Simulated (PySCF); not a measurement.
```xyz
4
charge 0, multiplicity 1
N     0.2642    0.8146   -0.4938
H     1.2516    1.0142   -0.3913
H     0.0806    0.7252   -1.4856
H    -0.2391    1.6317   -0.1710
```

Describe the molecule in this file.

It has 4 atoms: 1 nitrogen and 3 hydrogen (NH3). This geometry has C3v symmetry. Coordination: 1 N trigonal pyramidal.

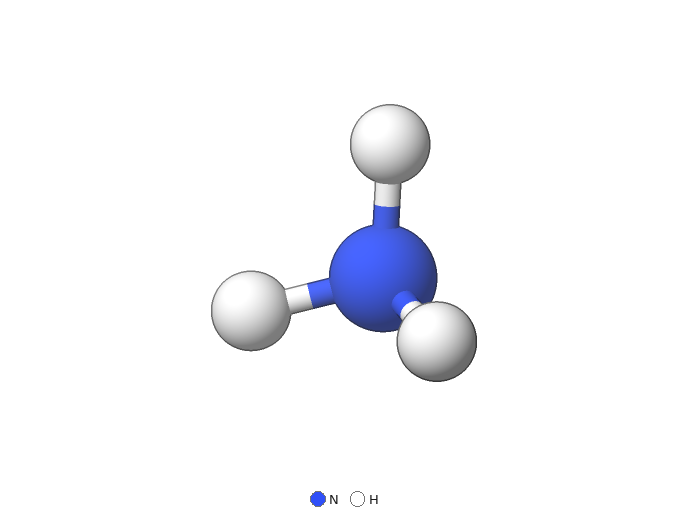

Source: calculation with PySCF.

Cost: the PBE-D4/def2-TZVPP run behind this (4 atoms in its input) took 1.7 s (wall time) on 4 threads of Arm Neoverse V1. The host was shared with other jobs, which can slow a run.
